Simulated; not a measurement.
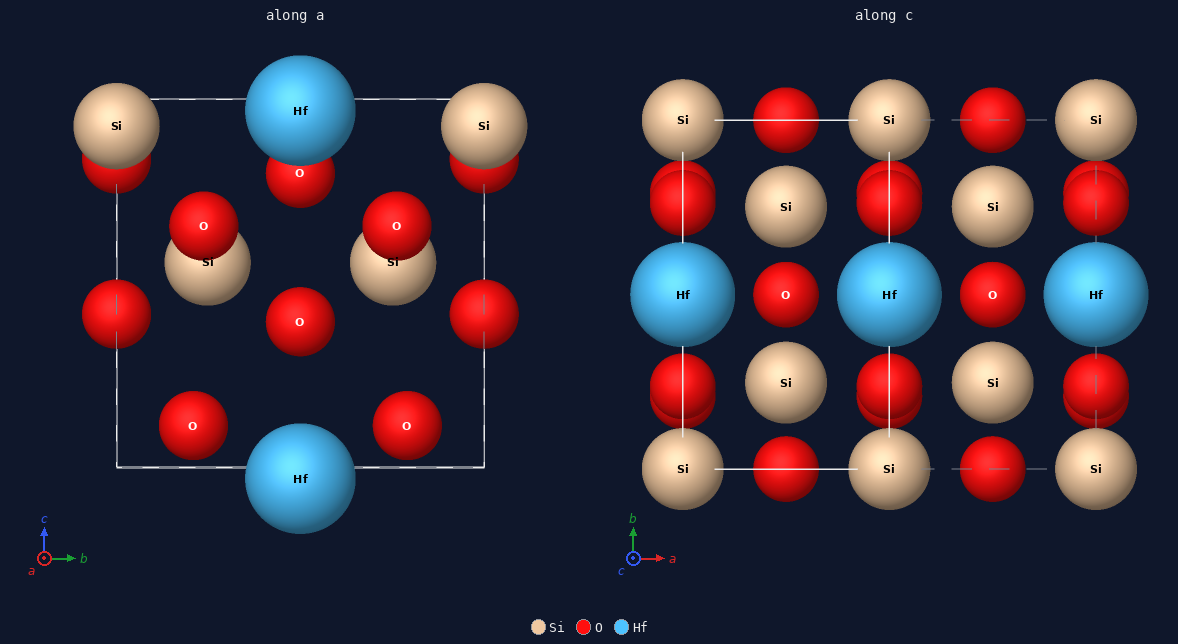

Shown here is a spheres-only view of the crystal, taken along the a axis and along the c axis. The drawing covers 2×1×1 cells, and the solid lines enclose one conventional unit cell.

HfSi3O8, space group Pmm2 (No. 25), a = 3.44 Å, b = 5.82 Å, c = 5.82 Å, α = 90.00°, β = 90.00°, γ = 90.00°.

Calculation details: difference of finished runs, DFT, PBE, plane waves, PAW; plane waves up to 420 eV.

Is it conducting or gapped at this level?

Answer. An insulator at this level, with a gap of 3.93 eV.

Origin of the cell: a structure type filled with these elements by a generator (whether the compound takes this form wasn't checked). Earlier steps of the study may have refined or changed the cell and positions. A calculation with the program used it as input.
